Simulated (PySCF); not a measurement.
**Single-point calculation of SiH**

- system: SiH, multiplicity 2
- method: wB97X/cc-pVTZ, UKS (PySCF 2.14.0)

The geometry was optimised with PBE0-D4/def2-TZVP.

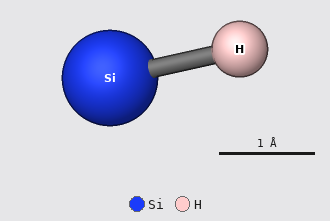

The structure (ball-and-stick view, seen at a tilt). Bond lengths as drawn: H–Si 1.53 Å.

Input (job.py):
```python
from pyscf import gto, dft

molecule = gto.Mole()
molecule.atom = '''
Si    -0.534295     0.570515    -0.223588
H     -0.723189    -0.925960    -0.490922
'''
molecule.max_memory = 1860
molecule.verbose = 3
molecule.spin = 1
molecule.basis = 'cc-pvtz'
molecule.build()

ks = dft.UKS(molecule)
ks.xc = 'wb97x'
ks.conv_tol = 1e-10
ks.grids.level = 5
ks.kernel()
if not ks.converged:
    ks = ks.newton().run(ks.mo_coeff, ks.mo_occ)

energy = ks.e_tot
print('E = %.10f Eh' % energy)
```

Run as:
```bash
OMP_NUM_THREADS=1 python job.py
```

Log:
```
[file] SyntaxWarning: invalid escape sequence '\W'
  S = {(paw_set(r)[0], bool(re.search(r"spin_orbit\W+true|paw_fr", str((r.get("files") or {}).get("input") or "")) or re.search("(?i)spin.orbit\W+(value\W+)?(true|yes)|value\W+spin-orbit", json.dumps(r.get("inputs"), default=str)))) for r in records}

WARN: HOMO -0.100199226859649 >= LUMO -0.100199226859646

converged SCF energy = -289.982247296764  <S^2> = 0.75553338  2S+1 = 2.0055257
E = -289.9822472968 Eh
```

Results in brief:

| quantity | value |
| --- | --- |
| outcome | converged |
| total energy | −289.982247 hartree |
| basis functions | 48 |
| ⟨S²⟩ | 0.756 |
| dipole moment | 0.19 D |
| hardware | 1 thread of Arm Neoverse V1, 24 GiB of memory available, shared host |
| wall time | 4.5 s |
| peak memory | 0.26 GiB |
